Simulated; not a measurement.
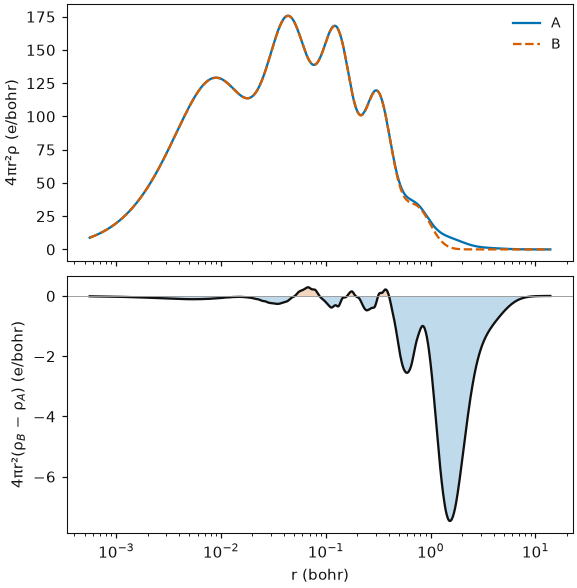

Two charge states of thorium were computed: Th in [Rn] 5f1 6d1 7s2 (high spin); Th¹³⁺ in [Kr] 4d10 4f14 5s1 5p6 5d10 (high spin). The calculation used the in-house radial solver at this level: scalar-relativistic Kohn-Sham, BLYP, spin-polarised, spherical densities, finite nucleus.

The plot shows both radial densities and the radial density of run B less that of run A; on the logarithmic r axis, areas aren't charges.

**Assign A and B and describe the change of the density.**

A is Th in [Rn] 5f1 6d1 7s2 (high spin); B is Th¹³⁺ in [Kr] 4d10 4f14 5s1 5p6 5d10 (high spin). B holds hardly more charge than A anywhere and 13 electrons fewer where it is negative (most at r = 1.5 bohr), a net change of −13. The energy of B less that of A is 1439 eV.

Timing: of two timed runs behind this, the shorter took 0.4 s of wall time and the longer 0.42 s, on one thread (processor not recorded).
